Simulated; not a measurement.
Two G0W0 runs on BaTlI3 (cubic perovskite) (Pm-3m).

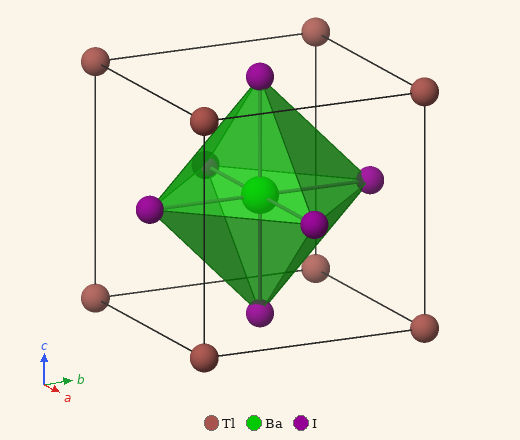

The structure (thallium brown, barium green, iodine purple). Some periodic images of atoms are drawn too.

The structure was built from a prototype and need not be the compound's stable phase.

```xyz
5
Lattice="6.5717 0.0000 0.0000 0.0000 6.5717 0.0000 0.0000 0.0000 6.5717" Properties=species:S:1:pos:R:3 pbc="T T T"
Tl    0.0000    0.0000    0.0000
Ba    3.2859    3.2859    3.2859
I     3.2859    3.2859    0.0000
I     3.2859    0.0000    3.2859
I     0.0000    3.2859    3.2859
```

The structure was relaxed with PBEsol. The structure type comes from a generator and need not be one that this composition takes. The runs that relaxed it are not among those shown. Spin-orbit coupling is left out unless a run names it. PAW set soft_2, made with PBE.

The first (start PBEsol, 2×2×2 mesh, 847 empty bands, screening to 120 eV; 4 threads of Arm Neoverse V2, shared host) gave, on its mesh: starting gap 2.41 eV, G0W0 gap 4.10 eV, RPA ε∞ (mean) 3.71, 2.3 min.

The second gave: starting gap 2.85 eV, G0W0 gap 4.51 eV, RPA ε∞ (mean) 3.20, 2.8 min.

What was changed in the input? Choose among start, files, mesh, bands and cutoff, frequency model or another key.

Changed: start from PBEsol to r2SCAN. A jump of this size in the start, with ε∞ moving the other way, marks another functional. Other changes could give like numbers; this is the one that was made.

Limits: not at the basis limit; no spin-orbit coupling; coarse k mesh.

[Paths, hosts, dates, memory and timing lines, banners, echoed tables and standing remarks are left out of the program output.]

[Logs are printed without paths, hosts, clocks, repeated set-up lines and the standing remarks that a program may print on its own settings, such as how far it seeks lower states.]

[Runs of the session that timed out or met a known fault of the program may be left out.]

[Cells called generated may have been cut or substituted from an entry of the Crystallography Open Database or the Materials Project.]

[Hosts, paths, dates, database ids (printed as entryN), source tags and the programs' standing remarks are cut or masked in the printed files.]
